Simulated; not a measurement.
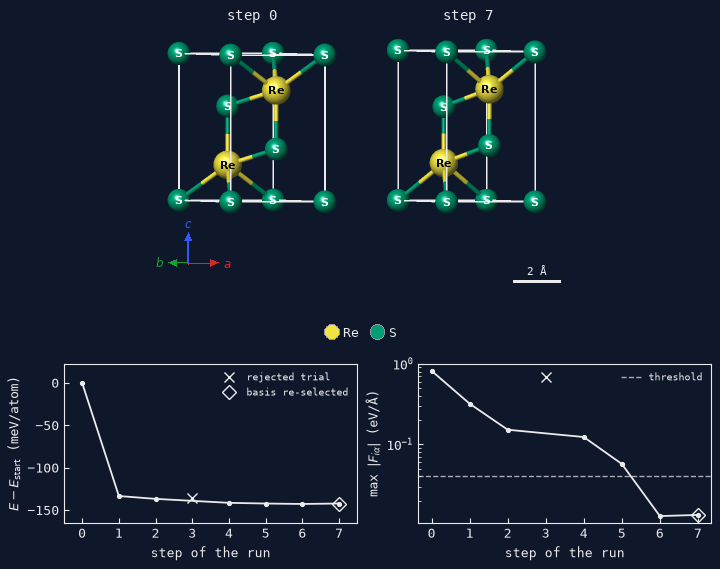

First and last geometry of a relaxation of solid Re$_{2}$S$_{3}$ (built on the A-type sesquioxide_164 type) (coarse preliminary run), with the history of the run. The picture is a ball-and-stick view of the cell of the calculation, seen from a free direction.

Case: A-type sesquioxide type (P-3m1, No. 164).

These are results of DFT PBE, scalar-relativistic, plane waves, PAW, not measurements. Set-up: plane-wave cutoff 420 eV; k-point mesh 6 × 6 × 4; occupations gaussian; smearing width 0.1 eV; no spin polarisation; cell and atoms relaxed; force threshold 0.04 eV/Å; at most 70 steps.

**Did the run converge, and what did it change?**

It converged. The largest moves relative to the cell, 0.11 Å, are those of S atoms. Largest moves by element: S 0.11 Å, Re 0.05 Å. The drawn cell changes as follows: a 4.055 → 3.801 Å (−6.2 %), b 4.055 → 3.802 Å (−6.2 %), c 6.308 → 6.443 Å (+2.1 %); the volume changes by −10.2 %. Among the contacts that change: Re–S 2.442 → 2.326 Å, Re–S 2.523 → 2.416 Å, Re–S 2.805 → 2.733 Å. Among the angles between lasting bonds that change: Re–S–Re 92.6° → 88.1°, Re–S–Re 87.4° → 91.9°, Re–S–Re 106.5° → 109.3°. The space group stays P-3m1 (No. 164). The energy falls by 142 meV per atom in 5 accepted moves (7 points after the start). The largest force component goes from 0.82 to 0.013 eV/Å. Pressure: −15.53 GPa at the start and −0.02 GPa at the end. The line search rejected the trial step at point 3 of the run, counted from 0. The SCF was repeated once at an unchanged geometry on a basis and grid sized afresh for the cell, which shifted the energy by 0.5 meV per atom at most. The run took 58 s on 1 thread of Arm Neoverse N1 (shared host), peak memory 0.37 GiB.
